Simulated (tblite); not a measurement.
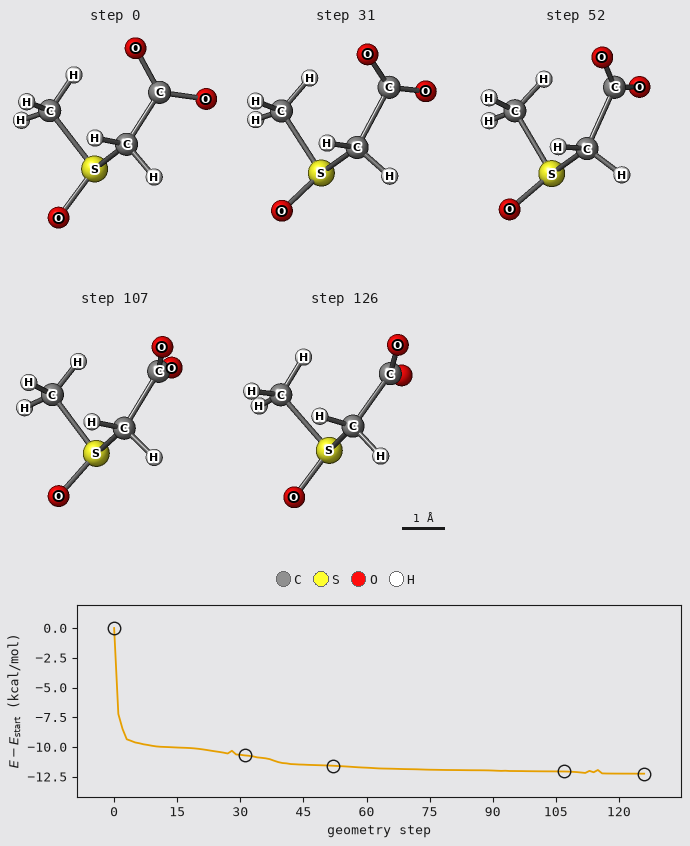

Frames of a relaxation of C3H5O3S (multiplicity 2), marked on the history of the run. A ball-and-stick model, seen at a tilt.

The calculation used tblite 0.8.0, GFN2-xTB geometry optimisation, gas phase. 

**Describe the path.**

The largest move after the best rigid fit is that of an O atom, 1.09 Å. Largest moves by element: O 1.09 Å, H 0.28 Å, C 0.17 Å, S 0.12 Å. Among the contacts that change: O–S 3.292 → 2.537 Å, C–C 1.524 → 1.629 Å, C–O 1.273 → 1.208 Å, O–S 1.510 → 1.466 Å. Among the angles between lasting bonds that change: O–C–O 129.5° → 140.0°, S–C–C 110.5° → 100.8°, O–S–C 108.9° → 102.7°. Among other motions, groups turn about C–C by about 60°. After 126 geometry steps the energy has fallen by 12.2 kcal/mol. From step 0 to 31: an O atom moves most (0.43 Å), energy −10.7 kcal/mol. From step 31 to 52: an O atom moves most (0.48 Å), energy −0.87 kcal/mol. From step 52 to 107: an O atom moves most (0.53 Å), energy −0.48 kcal/mol. From step 107 to 126: an H atom moves most (0.30 Å), energy −0.18 kcal/mol.

The GFN2-xTB geometry optimisation behind this (12 atoms in its input) needed 0.71 s (wall time) on one thread of Arm Neoverse V1, with a peak memory of 0.18 GiB. The host was shared, so the time is rough.
